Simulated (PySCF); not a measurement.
CH10P2Si3

```xyz
16

Si    2.6746    0.2171    0.7567
C     0.9165    0.5446    0.1230
Si   -0.3184   -0.7956   -0.0819
P    -1.5660   -0.9514    1.9486
Si   -2.9091    0.5962    1.0467
P    -2.1021    0.3274   -1.0594
H     3.1312   -1.0836    0.1733
H     2.4879   -0.0123    2.1603
H     3.4640    1.3693    0.4571
H     0.4857    1.2394    0.8245
H     1.0144    1.1672   -0.8180
H     0.0618   -2.0906   -0.5504
H    -2.4009   -1.9682    1.4215
H    -4.3660    0.2974    1.0833
H    -2.2895    1.8261    1.4388
H    -2.8472   -0.8336   -1.2664
```

Geometry: GFN2-xTB, MD frame at 250 fs, 300 K.

The calculation used PBE0/pcSseg-1, SCF density, gas phase, non-relativistic in PySCF 2.14.0.

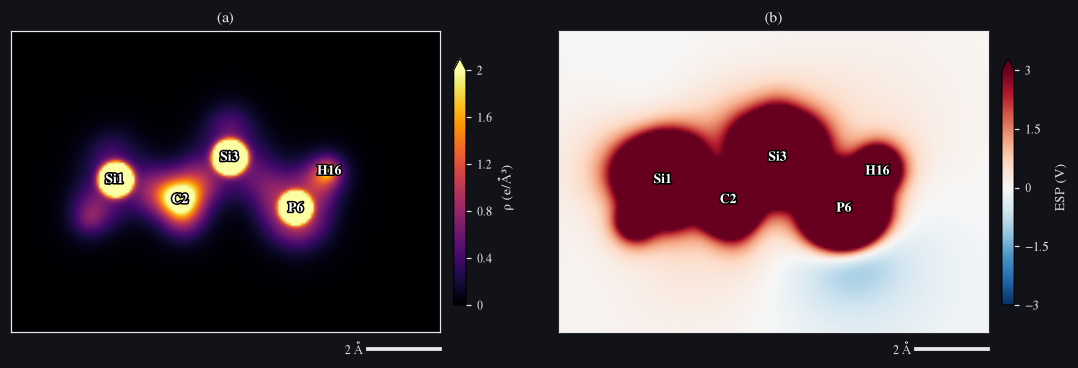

Figure 1. (a) electron density; (b) electrostatic potential on the plane of atoms C2, Si3 and P6.

**Interpret the plot.**

Atoms in the plane: Si, C, P and H.
C–Si (1.83 Å): ρ at the midpoint is about 0.98 e/Å³.
C–Si (1.90 Å): the density is about 0.89 e/Å³ at the midpoint.
Si–P (2.32 Å): ρ is about 0.66 e/Å³ halfway, with its minimum of 0.59 e/Å³ about 0.8 Å from Si.
P–H (1.39 Å): ρ is about 1.1 e/Å³ halfway.
In this plane, outside the dense part of the molecule, the potential is most negative (−1.0 V) near P6.

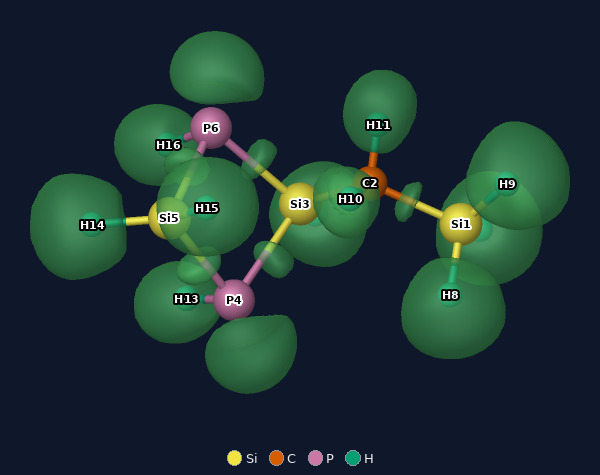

Figure 2. Isosurface of the ELF at 0.9 (green), seen from one side. Only the valence region is drawn (cores and ρ < 0.01 e/Å³ removed).

**Describe the localisation domains.**

The ELF exceeds this value in two regions between bonded C–Si atoms (shared pairs), four regions between bonded P–Si atoms (shared pairs), ten regions around hydrogen nuclei and two lobes on P, pointing away from the bonds (lone pairs). Profiles from the grid: C–Si (1.83 Å): the ELF peaks at about 0.95 between the atoms, as expected for a shared electron pair. Si–P (2.24 Å): the ELF peaks at about 0.95 between the atoms: a covalent bond.

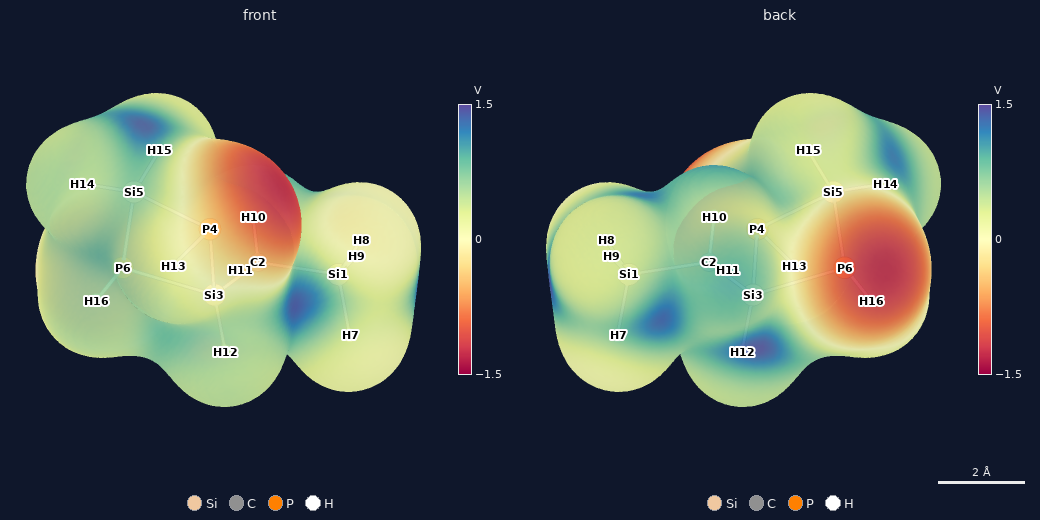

Figure 3. The electrostatic potential painted on the density surface at 0.002 e/bohr³, seen from the front and from behind; red is negative and blue positive.

**Which sites attract a positive test charge, and which a negative one?**

A positive charge is drawn to the negative regions and a negative charge to the positive ones. The most negative region (about −1.3 V, or −30 kcal/mol for a unit charge) lies over P4 and P6, the most positive (about +1.4 V, or +32 kcal/mol for a unit charge) over Si1, Si3 and Si5.

**What dipole moment does the calculation give?**

Its dipole moment is 0.63 D.

Timing: the PBE0/pcSseg-1 NMR shielding run behind this (16 atoms in its input) took 37 s of wall time on one thread of Arm Neoverse V1, with a peak memory of 1 GiB. The host was shared with other jobs, which can slow a run.
